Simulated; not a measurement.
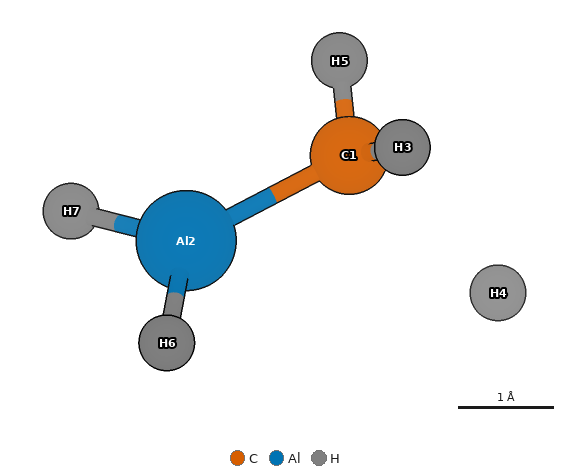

**Figure 1.** The structure (ball-and-stick view, seen at a tilt; atoms are numbered from 1 in the order of the input). Sticks mark near contacts. Bond lengths as drawn: Al–C 1.95 Å, Al–H 1.59 Å and C–H 1.09 Å.

**Single-point calculation, with input and output: CH$_{5}$Al**

- system: CH$_{5}$Al
- method: MP2/STO-3G, UHF

A bond length was changed on purpose from its optimised value.

The input
```yaml
crystal:
  periodic: [false, false, false]
  atoms:
    - {symbol: C, position_ang: [0.580368, -1.279410, 0.788570]}
    - {symbol: Al, position_ang: [1.591768, 0.194490, 1.568770]}
    - {symbol: H, position_ang: [-0.034232, -1.803410, 1.524870]}
    - {symbol: H, position_ang: [-1.134400, -0.306400, -1.118200]}
    - {symbol: H, position_ang: [1.222268, -2.009310, 0.288470]}
    - {symbol: H, position_ang: [1.044868, 0.965490, 2.847470]}
    - {symbol: H, position_ang: [2.963668, 0.667790, 0.918670]}
basis:
  gaussian: {orbitals: STO-3G}
magnetization: {spin_polarized: true, initial_magnetization: 0}
correlation: {method: mp2, frozen_orbitals: {Al: 5, C: 1, H: 0}}
accuracy: high
```

Launched with:
```bash
dft run job.yaml --threads 1 --pin off --max-ram 2610MiB --events-out events.jsonl --progress --plain --runs-dir runs
```

The program's output
```
Functional definition: HF
  name "HF"
  exchange = exact_x
  correlation = 0
333 factors; integrals over basis functions are off by at most 2.5e-8 eV
mean field evaluation 1: about -7586.2311 eV, gradient 1.6e1 eV
mean field evaluation 2: about -7586.2415 eV, gradient 1.6e1 eV
mean field evaluation 4: about -7590.4319 eV, gradient 2.1e0 eV
mean field evaluation 8: about -7590.4990 eV, gradient 4.9e-4 eV
mean field evaluation 16: about -7590.4949 eV, gradient 7.6e-4 eV
mean field evaluation 32: about -7595.6769 eV, gradient 2.4e-5 eV
mean field evaluation 64: about -7590.4879 eV, gradient 5.5e-1 eV
mean field -7595.66601051 eV, -279.1355773591 hartree, gradient 1.9e-8 eV, S^2 0.995547; 5 other end points of the search recorded, 0 dependent functions left out
6 core orbitals not correlated: weight in the atoms' cores, before any rotation towards them, 0.999 or more for the frozen orbitals, at most 0.000 for the correlated occupied ones
reference -7595.66601051 eV, -279.1355773591 hartree; 6, 6 occupied and 7, 7 virtual orbitals, 333 factors
second order -1.85162310 eV of doubles, -0.00000000 eV of singles
Total energy: -7597.51763361 eV, -279.2036232529 hartree
```

Summary

- outcome: converged
- total energy: −279.203623 hartree
- SCF energy: −279.135577 hartree
- MP2 energy: −279.203623 hartree
- correlation energy: −0.068046 hartree
- basis functions: 19
- ⟨S²⟩: 0.996
- SCF solution under orbital rotations: stable
- hardware: 1 thread of Arm Neoverse V1, 24 GiB of memory available, shared host
- peak memory: 0.081 GiB

Notes

⟨S²⟩ is 1.00 against 0.00 for a pure state: the solution is spin-contaminated.

Timing: the run behind this (7 atoms in its input) needed 0.22 s of wall time on one thread of Arm Neoverse V1. The machine was shared with other jobs. The program was a development build.
